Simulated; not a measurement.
# Li2TeH2O (built on the sites of a database entry of LiHO): a soft mode frozen in, part 2 of 3

Wanted: the energy along a soft mode of Li2TeH2O (built on the sites of a database entry of LiHO) and the structure at the end.

DFT PBEsol, scalar-relativistic, plane waves, PAW.

So far, highest frequency on the path or at a solved wavevector (cm⁻¹): step 2 (response at finite wavevector) 3565. Also lowest frequency on the path (cm⁻¹): step 2 -314.

The structure was built from a prototype and need not be the compound's stable phase.

## Step 4: The mode frozen in, largest atomic shift 0.22 Å

The atoms are moved along the unstable eigenvector, the largest shift by 0.22 Å, with the cell fixed.

File input.yaml:

```yaml
crystal:
  lattice:
    - [4.244766006, 0.0, 0.0]
    - [0.0, 4.244766006, 0.0]
    - [0.0, 0.0, 4.2805578995]
  atoms:
    - { symbol: Li, position: [0.0, -0.0036844681, 0.1464530351] }
    - { symbol: Li, position: [0.5, 0.4990647813, 0.1464530351] }
    - { symbol: H, position: [0.0, 0.4923859875, 0.4478791557] }
    - { symbol: H, position: [0.5, -0.0518285342, 0.323172483] }
    - { symbol: O, position: [0.0, 0.496947956, 0.2185863985] }
    - { symbol: Te, position: [0.5, 0.0011035138, 0.7174558926] }
kpoints:
  mp_grid: { grid: [8, 8, 8] }
hamiltonian:
  xc: pbesol
scf:
  occupations: { method: gaussian, width: 0.01 }
output:
  forces: true
  stress: true
  eigenvalues: true
```

The run is started by

```bash
$ dft run input.yaml --threads 8 --pin off --max-ram 14336MiB --backend cpu --events-out ev --progress --plain --runs-dir out
```

Numbers of over 12 decimals in the logs are rounded to 6 here.

Output:

```text
[...]
Crystal: 6 atoms, lattice volume = 77.127 Å³
Basis set: ecut = 420 eV, 1511 PW (Γ), exchange–correlation on 60×60×60 points (8 copies of the dense FFT grid, shifted against one another)
Bands: 21, of which v1, the nominal top of the filled ones, is band 15 counted from 1 (14 counted from 0)
Symmetry: 2 space group operations
[...]
k-points: 170 of 512 (time reversal used)
[...]
k-point 0: bands = [... 11 lower, 1.4297, 1.5405, 4.3089, 4.3768, 5.0838, 8.1787, 9.7328, 12.7321, ... 1 higher]
  k-point 1: bands = [... 11 lower, 1.4740, 1.5146, 4.3139, 4.3705, 5.8313, 8.3965, 9.6917, 11.8839, ... 1 higher]
  k-point 2: bands = [... 11 lower, 1.5865, 1.5936, 4.3048, 4.3502, 7.3021, 9.0286, 9.5978, 10.8736, ... 1 higher]
  k-point 169: bands = [... 11 lower, 1.7532, 1.7648, 2.4448, 2.4693, 9.3565, 9.7731, 9.9118, 11.7617, ... 1 higher]
[key lines of the parts left out:]
SCF converged after 7 iterations
Free energy (F): -7902.171939 eV
Fermi energy:    4.723774 eV
P = ⅓ Tr σ = -0.1805 GPa (-1.805 kbar)
```

Wall time 1.2 s (8 threads of AMD EPYC 9R45, shared host); peak memory 0.72 GiB.

This step gave:

```
pressure                         : -0.1805 GPa
gap on the k-mesh                : 0.1994 eV
energy from the undistorted cell : -1.018 meV/atom
```

The energy, extrapolated to zero smearing, is -1.02 meV/atom against the undistorted cell.

The run ends at a pressure of -0.18 GPa, with forces up to 0.22 eV/Å.

## Step 5: Energy along the mode, all amplitudes (two of the runs are shown above)

An imaginary frequency means negative curvature, so the energy should fall and then rise again as anharmonic terms take over.

This step gave:

| Quantity | Value |
| --- | --- |
| depth at the lowest point sampled | 1.018 meV/atom |
| largest atomic shift at that point | 0.22 Å |

Table of energy from the parent by largest atomic shift:

```csv
largest atomic shift (Å),energy from the parent (meV/atom)
0.000,0
0.040,-0.055
0.080,-0.213
0.140,-0.574
0.220,-1.02
0.320,-0.671
0.450,3.58
0.600,18.4
```

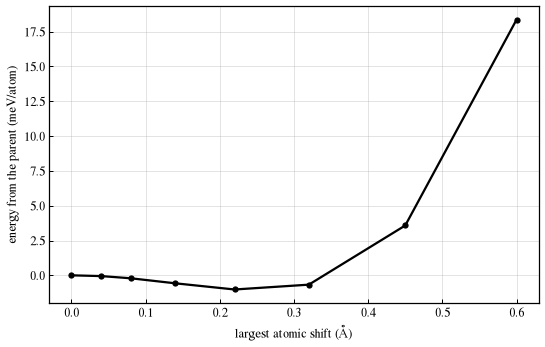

Energy from the parent against largest atomic shift.

Displacement at unit largest shift by atom:

```csv
atom,x (Å),y (Å),z (Å),size
Li1,0.00,-0.07,0.00,0.07
Li2,0.00,-0.02,0.00,0.02
H3,0.00,-0.15,0.00,0.15
H4,0.00,-1.00,0.00,1.00
O5,0.00,-0.06,0.00,0.06
Te6,0.00,0.02,0.00,0.02
```

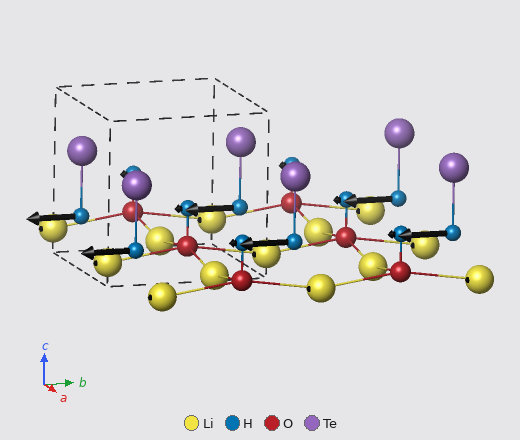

Displacement at unit largest shift as arrows, the longest 1 Å. 2×2×1 cells are drawn. Some periodic images of atoms are drawn too.

The lowest of the steps tried is at 0.22 Å, 1.02 meV/atom below the parent; the bottom of the well need not coincide with a step.

## Step 6: Relaxation from the frozen mode

Starting from the lowest point found, all atoms and the cell are let go, so that strain and other modes of the same symmetry can join in.

Edit input.yaml of step 4 so:

```diff
@@ -22 +22,6 @@
   eigenvalues: true
+relax:
+  adjacent_minimum: "off"
+  f_tol: 0.002
+  max_steps: 120
+  cell: { stress_tol: 0.03 }
```

Output:

```text
[...]
Crystal: 6 atoms, lattice volume = 77.127 Å³
Basis set: ecut = 420 eV, 1511 PW (Γ), exchange–correlation on 60×60×60 points (8 copies of the dense FFT grid, shifted against one another)
Bands: 21, of which v1, the nominal top of the filled ones, is band 15 counted from 1 (14 counted from 0)
Symmetry: 2 space group operations
[...]
k-points: 170 of 512 (time reversal used)
[...]
SCF iter   1: F=—  HF=-7902.186054 eV  |F-HF|=—  |Δ(HF+E_count)|=         —  Δρ=7.35e-3  dr2=3.92e-2  ethr=1.77e-3  ⟨swp⟩=7.0  Hψ=19798  notcnv=0
[...]
SCF iter   7: F=-7902.171939 eV  HF=-7902.171939 eV  |F-HF|=4.53e-8  |Δ(HF+E_count)|=   2.64e-7  Δρ=8.93e-6  dr2=6.76e-8  ethr=3.33e-10  ⟨swp⟩=10.1  Hψ=18305  notcnv=0
SCF 1 converged in 7 iterations: F = -7902.171939 eV  dr2 = 6.76e-8
[...]
relax step   1: F+E_penalty+E_count = -7902.17193924 eV  Δ(F+E_penalty+E_count) = +0.000e0 eV  max|allowed force component| = 1.602e-1 eV/Å  Δτ_max = 0.0000 Å  P = -0.180 GPa  Ω = 77.127 Å³  (7 SCF iters, dr2 threshold 1.00e-7 eV, accepted)
Crystal: 6 atoms, lattice volume = 76.849 Å³
Basis set: ecut = 420 eV, 1497 PW (Γ), exchange–correlation on 60×60×60 points (8 copies of the dense FFT grid, shifted against one another)
[...]
SCF iter   6: F=-7902.180254 eV  HF=-7902.180254 eV  |F-HF|=1.35e-7  |Δ(HF+E_count)|=   2.20e-6  Δρ=1.98e-5  dr2=2.55e-7  ethr=2.00e-9  ⟨swp⟩=4.2  Hψ=16076  notcnv=0
SCF 2 converged in 6 iterations: F = -7902.180254 eV  dr2 = 2.55e-7
relax step   2: F+E_penalty+E_count = -7902.18025392 eV  Δ(F+E_penalty+E_count) = -8.315e-3 eV  max|allowed force component| = 1.821e-1 eV/Å  Δτ_max = 0.1536 Å  P = +0.121 GPa  Ω = 76.849 Å³  energy of the carried Pulay correction = +4.260e-4 eV  (6 SCF iters, dr2 threshold 6.00e-7 eV, accepted)
Crystal: 6 atoms, lattice volume = 77.399 Å³
Basis set: ecut = 420 eV, 1503 PW (Γ), exchange–correlation on 60×60×60 points (8 copies of the dense FFT grid, shifted against one another)
[...]
SCF iter   5: F=-7902.197519 eV  HF=-7902.197519 eV  |F-HF|=9.05e-8  |Δ(HF+E_count)|=   2.07e-6  Δρ=2.10e-5  dr2=3.86e-7  ethr=2.00e-9  ⟨swp⟩=7.0  Hψ=16901  notcnv=0
SCF 3 converged in 5 iterations: F = -7902.197519 eV  dr2 = 3.86e-7
relax step   3: F+E_penalty+E_count = -7902.19751902 eV  Δ(F+E_penalty+E_count) = -1.727e-2 eV  max|allowed force component| = 9.029e-2 eV/Å  Δτ_max = 0.0990 Å  P = -0.077 GPa  Ω = 77.399 Å³  energy of the carried Pulay correction = -4.143e-4 eV  (5 SCF iters, dr2 threshold 6.00e-7 eV, accepted)
[... from here on, the SCF cycles and remarks between the steps are left out ...]
relax step   4: F+E_penalty+E_count = -7902.20625283 eV  Δ(F+E_penalty+E_count) = -8.734e-3 eV  max|allowed force component| = 4.378e-1 eV/Å  Δτ_max = 0.1701 Å  P = -0.498 GPa  Ω = 78.022 Å³  energy of the carried Pulay correction = -1.359e-3 eV  (7 SCF iters, dr2 threshold 5.10e-7 eV, accepted)
relax step   5: F+E_penalty+E_count = -7902.22075209 eV  Δ(F+E_penalty+E_count) = -1.450e-2 eV  max|allowed force component| = 9.848e-2 eV/Å  Δτ_max = 0.0766 Å  P = +0.213 GPa  Ω = 77.979 Å³  energy of the carried Pulay correction = -1.293e-3 eV  (6 SCF iters, dr2 threshold 6.00e-7 eV, accepted)
relax step   6: F+E_penalty+E_count = -7902.25242248 eV  Δ(F+E_penalty+E_count) = -3.167e-2 eV  max|allowed force component| = 1.352e-1 eV/Å  Δτ_max = 0.1967 Å  P = +0.089 GPa  Ω = 78.949 Å³  energy of the carried Pulay correction = -2.749e-3 eV  (7 SCF iters, dr2 threshold 6.00e-7 eV, accepted)
relax step   7: F+E_penalty+E_count = -7902.29117916 eV  Δ(F+E_penalty+E_count) = -3.876e-2 eV  max|allowed force component| = 4.715e-1 eV/Å  Δτ_max = 0.1969 Å  P = -0.348 GPa  Ω = 79.665 Å³  energy of the carried Pulay correction = -3.813e-3 eV  (7 SCF iters, dr2 threshold 6.00e-7 eV, accepted)
relax step   8: F+E_penalty+E_count = -7902.35766264 eV  Δ(F+E_penalty+E_count) = -6.648e-2 eV  max|allowed force component| = 2.926e-1 eV/Å  Δτ_max = 0.1950 Å  P = +0.185 GPa  Ω = 80.313 Å³  energy of the carried Pulay correction = -4.767e-3 eV  (6 SCF iters, dr2 threshold 6.00e-7 eV, accepted)
relax step   9: F+E_penalty+E_count = -7902.41778094 eV  Δ(F+E_penalty+E_count) = -6.012e-2 eV  max|allowed force component| = 4.632e-1 eV/Å  Δτ_max = 0.1951 Å  P = -0.575 GPa  Ω = 80.579 Å³  energy of the carried Pulay correction = -5.156e-3 eV  (6 SCF iters, dr2 threshold 6.00e-7 eV, accepted)
relax step  10: F+E_penalty+E_count = -7902.49969869 eV  Δ(F+E_penalty+E_count) = -8.192e-2 eV  max|allowed force component| = 2.629e-1 eV/Å  Δτ_max = 0.1947 Å  P = -0.383 GPa  Ω = 80.675 Å³  energy of the carried Pulay correction = -5.297e-3 eV  (6 SCF iters, dr2 threshold 6.00e-7 eV, accepted)
relax step  11: F+E_penalty+E_count = -7902.56477283 eV  Δ(F+E_penalty+E_count) = -6.507e-2 eV  max|allowed force component| = 1.864e-1 eV/Å  Δτ_max = 0.1949 Å  P = -0.322 GPa  Ω = 80.371 Å³  energy of the carried Pulay correction = -4.853e-3 eV  (7 SCF iters, dr2 threshold 6.00e-7 eV, accepted)
relax step  12: F+E_penalty+E_count = -7902.61666785 eV  Δ(F+E_penalty+E_count) = -5.190e-2 eV  max|allowed force component| = 9.024e-2 eV/Å  Δτ_max = 0.2000 Å  P = +0.210 GPa  Ω = 78.891 Å³  energy of the carried Pulay correction = -2.664e-3 eV  (7 SCF iters, dr2 threshold 6.00e-7 eV, accepted)
relax step  13: F+E_penalty+E_count = -7902.64169718 eV  Δ(F+E_penalty+E_count) = -2.503e-2 eV  max|allowed force component| = 1.538e-1 eV/Å  Δτ_max = 0.1137 Å  P = +0.000 GPa  Ω = 78.261 Å³  energy of the carried Pulay correction = -1.719e-3 eV  (7 SCF iters, dr2 threshold 6.00e-7 eV, accepted)
relax step  14: F+E_penalty+E_count = -7902.61151334 eV  Δ(F+E_penalty+E_count) = +3.018e-2 eV  max|allowed force component| = 7.052e-1 eV/Å  Δτ_max = 0.1913 Å  P = -1.345 GPa  Ω = 77.619 Å³  energy of the carried Pulay correction = -7.480e-4 eV  (8 SCF iters, dr2 threshold 6.00e-7 eV, rejected (line search))
relax step  15: F+E_penalty+E_count = -7902.64740311 eV  Δ(F+E_penalty+E_count) = -5.706e-3 eV  max|allowed force component| = 3.041e-1 eV/Å  Δτ_max = 0.0929 Å  P = +0.123 GPa  Ω = 77.912 Å³  energy of the carried Pulay correction = -1.192e-3 eV  (10 SCF iters, accepted)
relax step  16: F+E_penalty+E_count = -7902.65654741 eV  Δ(F+E_penalty+E_count) = -9.144e-3 eV  max|allowed force component| = 4.514e-2 eV/Å  Δτ_max = 0.1000 Å  P = +0.111 GPa  Ω = 77.592 Å³  energy of the carried Pulay correction = -7.077e-4 eV  (6 SCF iters, dr2 threshold 6.00e-7 eV, accepted)
relax step  17: F+E_penalty+E_count = -7902.65779286 eV  Δ(F+E_penalty+E_count) = -1.245e-3 eV  max|allowed force component| = 5.423e-2 eV/Å  Δτ_max = 0.0364 Å  P = -0.030 GPa  Ω = 77.664 Å³  energy of the carried Pulay correction = -8.165e-4 eV  (6 SCF iters, dr2 threshold 1.27e-7 eV, accepted)
relax step  18: F+E_penalty+E_count = -7902.65773107 eV  Δ(F+E_penalty+E_count) = +6.179e-5 eV  max|allowed force component| = 2.723e-2 eV/Å  Δτ_max = 0.0124 Å  P = -0.026 GPa  Ω = 77.671 Å³  energy of the carried Pulay correction = -8.275e-4 eV  (5 SCF iters, dr2 threshold 1.84e-7 eV, rejected (line search))
relax step  19: F+E_penalty+E_count = -7902.65794575 eV  Δ(F+E_penalty+E_count) = -1.529e-4 eV  max|allowed force component| = 1.121e-2 eV/Å  Δτ_max = 0.0062 Å  P = -0.000 GPa  Ω = 77.652 Å³  energy of the carried Pulay correction = -7.995e-4 eV  (8 SCF iters, accepted)
relax step  20: F+E_penalty+E_count = -7902.65793807 eV  Δ(F+E_penalty+E_count) = +7.681e-6 eV  max|allowed force component| = 1.265e-3 eV/Å  Δτ_max = 0.0025 Å  P = -0.001 GPa  Ω = 77.666 Å³  energy of the carried Pulay correction = -8.194e-4 eV  (5 SCF iters, dr2 threshold 7.86e-9 eV, accepted)
relax step  21: F+E_penalty+E_count = -7902.66795962 eV  Δ(F+E_penalty+E_count) = -1.002e-2 eV  max|allowed force component| = 1.229e-2 eV/Å  Δτ_max = 0.0000 Å  P = +0.146 GPa  Ω = 77.666 Å³  stress off target by 5.11e-1 GPa  SCF on the basis re-selected at this cell (its energy is not comparable with the rows above)  (7 SCF iters)
relax step  22: F+E_penalty+E_count = -7902.66907461 eV  Δ(F+E_penalty+E_count) = -1.115e-3 eV  max|allowed force component| = 1.469e-2 eV/Å  Δτ_max = 0.0140 Å  P = +0.125 GPa  Ω = 77.952 Å³  energy of the carried Pulay correction = -3.099e-4 eV  (5 SCF iters, dr2 threshold 6.00e-7 eV, accepted)
relax step  23: F+E_penalty+E_count = -7902.66888754 eV  Δ(F+E_penalty+E_count) = +1.871e-4 eV  max|allowed force component| = 2.125e-2 eV/Å  Δτ_max = 0.0117 Å  P = -0.001 GPa  Ω = 78.441 Å³  energy of the carried Pulay correction = -9.765e-4 eV  (6 SCF iters, dr2 threshold 1.65e-7 eV, accepted)
relax step  24: F+E_penalty+E_count = -7902.66896055 eV  Δ(F+E_penalty+E_count) = -7.302e-5 eV  max|allowed force component| = 3.094e-3 eV/Å  Δτ_max = 0.0101 Å  P = -0.001 GPa  Ω = 78.457 Å³  energy of the carried Pulay correction = -9.887e-4 eV  (6 SCF iters, dr2 threshold 2.82e-8 eV, accepted)
relax step  25: F+E_penalty+E_count = -7902.66895379 eV  Δ(F+E_penalty+E_count) = +6.765e-6 eV  max|allowed force component| = 1.602e-3 eV/Å  Δτ_max = 0.0011 Å  P = -0.000 GPa  Ω = 78.463 Å³  energy of the carried Pulay correction = -9.986e-4 eV  (6 SCF iters, dr2 threshold 5.98e-10 eV, accepted)
relax step  26: F+E_penalty+E_count = -7902.67013820 eV  Δ(F+E_penalty+E_count) = -1.184e-3 eV  max|allowed force component| = 1.656e-3 eV/Å  Δτ_max = 0.0000 Å  P = +0.001 GPa  Ω = 78.463 Å³  stress off target by 3.38e-2 GPa  SCF on the basis re-selected at this cell (its energy is not comparable with the rows above)  (6 SCF iters)
relax step  27: F+E_penalty+E_count = -7902.67010929 eV  Δ(F+E_penalty+E_count) = +2.891e-5 eV  max|allowed force component| = 5.070e-4 eV/Å  Δτ_max = 0.0013 Å  P = -0.001 GPa  Ω = 78.502 Å³  energy of the carried Pulay correction = -4.193e-5 eV  (6 SCF iters, dr2 threshold 2.86e-9 eV, accepted)
[...]
SCF iter   6: F=-7902.670153 eV  HF=-7902.670153 eV  |F-HF|=6.37e-12  |Δ(HF+E_count)|=  6.37e-12  Δρ=6.29e-8  dr2=2.73e-12  ethr=1.00e-12  ⟨swp⟩=5.9  Hψ=13725  notcnv=0
SCF 28 converged in 6 iterations: F = -7902.670153 eV  dr2 = 2.73e-12
relax step  28: F+E_penalty+E_count = -7902.67015336 eV  Δ(F+E_penalty+E_count) = -4.407e-5 eV  max|allowed force component| = 5.093e-4 eV/Å  Δτ_max = 0.0000 Å  P = -0.001 GPa  Ω = 78.502 Å³  stress off target by 9.22e-3 GPa  SCF on the basis re-selected at this cell (its energy is not comparable with the rows above)  (6 SCF iters)
[...]
SCF converged after 6 iterations
Free energy (F): -7902.670153 eV
[...]
Internal energy: -7902.670153 eV  (E = F + TS)
E sigma→0 (E₀):  -7902.670153 eV
Fermi energy:    5.185772 eV
[...]
--- Forces (eV/Å), atoms counted from 1 ---
  atom   1  Li     0.00000000     0.00039384     0.00018447
  atom   2  Li     0.00000000     0.00020970     0.00050967
  atom   3  H     -0.00000000    -0.00007274    -0.00039221
  atom   4  H      0.00000000     0.00013088     0.00028382
  atom   5  O      0.00000000    -0.00048653    -0.00045689
  atom   6  Te     0.00000000    -0.00017351    -0.00012649
  max |Σ_I F_I| component: 2.38e-6 eV/Å
--- Stress (GPa, compression-positive) ---
       -0.001388       0.000000       0.000000
        0.000000      -0.009183      -0.000819
        0.000000      -0.000819       0.007396
  P = ⅓ Tr σ = -0.0011 GPa (-0.011 kbar)
--- Band table (eV; the first three rows and the last of 170) ---
  k-point 0: bands = [... 11 lower, 1.0951, 2.3550, 3.0504, 4.6018, 5.3682, 7.6996, 8.7223, 12.8222, ... 2 higher]
  k-point 1: bands = [... 11 lower, 1.1278, 2.3140, 2.8241, 4.5762, 5.3786, 8.0966, 8.8610, 12.5811, ... 2 higher]
  k-point 2: bands = [... 11 lower, 1.2145, 2.1309, 2.4380, 4.5117, 5.3953, 8.8185, 9.5090, 11.8939, ... 2 higher]
  k-point 169: bands = [... 11 lower, 1.3974, 1.4054, 2.1277, 2.5522, 8.6281, 9.5551, 10.5670, 11.5177, ... 2 higher]
--- Relaxed structure (25 steps of the walk, 23 accepted, 3 SCFs on fresh bases) ---
  F+E_penalty+E_count = -7902.67015336 eV   max|allowed force component| = 5.093e-4 eV/Å   (the final SCF, on the basis selected at the relaxed cell)
  cell:  # Å, volume = 78.5023 Å³
    - [4.107539, 5.217527092806037e-19, 3.762268131769767e-17]
    - [5.217527092806037e-19, 4.014513, 0.00469953]
    - [3.79399160017778e-17, 0.00473916, 4.760674]
  atoms:
    - { symbol: Li, position: [-7.653705675028163e-18, 0.062130, 0.078091] }
    - { symbol: Li, position: [0.500000, 0.553712, 0.116115] }
    - { symbol: H, position: [-9.639661683947811e-18, 0.562854, 0.361779] }
    - { symbol: H, position: [0.500000, -0.364054, 0.651234] }
    - { symbol: O, position: [-7.027127121902527e-18, 0.561084, 0.155821] }
    - { symbol: Te, position: [0.500000, 0.058264, 0.636961] }
```

Wall time 33 s (8 threads); peak memory 0.81 GiB; 4 min of CPU time.

Relaxation path (22 of 28):

```csv
step,energy less that of the first step (eV),largest force component (eV/Å),pressure (GPa),volume (Å³)
1,0.0000,0.1602,-0.18,77.13
2,-0.0083,0.1821,0.12,76.85
4,-0.0343,0.4378,-0.50,78.02
5,-0.0488,0.0985,0.21,77.98
6,-0.0805,0.1352,0.09,78.95
7,-0.1192,0.4715,-0.35,79.66
9,-0.2458,0.4632,-0.58,80.58
10,-0.3278,0.2629,-0.38,80.67
11,-0.3928,0.1864,-0.32,80.37
13,-0.4698,0.1538,0.00,78.26
14,-0.4396,0.7052,-1.34,77.62
15,-0.4755,0.3041,0.12,77.91
16,-0.4846,0.0451,0.11,77.59
18,-0.4858,0.0272,-0.03,77.67
19,-0.4860,0.0112,0.00,77.65
20,-0.4860,0.0013,0.00,77.67
22,-0.4971,0.0147,0.12,77.95
23,-0.4969,0.0212,0.00,78.44
24,-0.4970,0.0031,0.00,78.46
25,-0.4970,0.0016,0.00,78.46
27,-0.4982,0.0005,0.00,78.50
28*,-0.4982,0.0005,0.00,78.50
```

Relaxation steps marked * repeat the geometry before them on a plane-wave basis chosen anew for their cell, so energy and pressure can jump there. Other such steps can lie between the rows shown. Relaxation steps 14, 18 were tried and not accepted.

The run keeps the 2 symmetry operations that it works with, so distortions that break them were not tested.

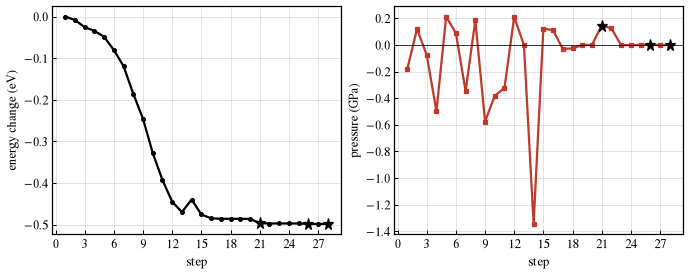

Energy and pressure along the relaxation. Stars mark steps on a basis chosen anew.

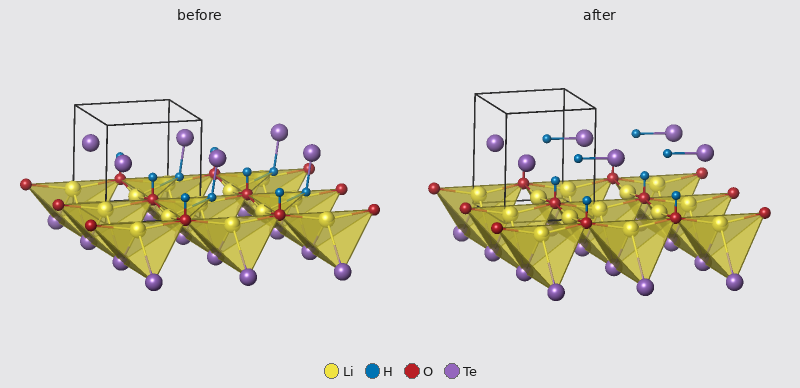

Before and after, at one scale. Bonds to atoms that aren't drawn are left out.

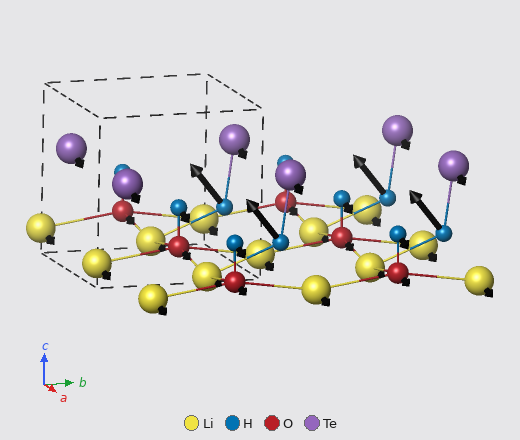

Displacements in the relaxation, scaled, measured against the changing cell; the longest in the cell stands for 2.00 Å. Bonds to atoms that aren't drawn are left out. 2×2×1 cells are drawn. Some periodic images of atoms are drawn too.

```csv
cell as run,before,after,change
a (Å),4.245,4.108,-3.2 %
b (Å),4.245,4.015,-5.4 %
c (Å),4.281,4.761,+11.2 %
α (°),90.00,89.88,-0.1 %
volume (Å³/atom),12.85,13.08,+1.8 %
```

The atoms that moved most (Å, as changes of fractional coordinates times the final cell):

```csv
atom,dx,dy,dz,length
H4,0.000,-1.252,1.560,2.000
H3,0.000,0.282,-0.410,0.498
Te6,0.000,0.229,-0.383,0.446
Li1,0.000,0.264,-0.325,0.419
O5,0.000,0.257,-0.299,0.394
Li2,0.000,0.219,-0.144,0.262
```

Final coordinates:

```xyz
6
Lattice="4.1075 0.0000 0.0000 0.0000 4.0145 0.0047 0.0000 0.0047 4.7607" Properties=species:S:1:pos:R:3 pbc="T T T"
Li    0.0000    0.2498    0.3721
Li    2.0538    2.2234    0.5554
H     0.0000    2.2613    1.7250
H     2.0538   -1.4584    3.0986
O     0.0000    2.2532    0.7444
Te    2.0538    0.2369    3.0326
```

This step gave:

```
pressure          : -0.001058 GPa
gap on the k-mesh : 0.3649 eV
volume per atom   : 13.08 Å³
```

The distorted start has space group Pm; the relaxation ends in Pm.

(Part 2 of 3 ends here.)

[Logs are printed without paths, hosts, clocks, repeated set-up lines and the standing remarks that a program may print on its own settings, such as how far it seeks lower states.]

[Hosts, paths, dates, database ids (printed as entryN), source tags and the programs' standing remarks are cut or masked in the printed files.]
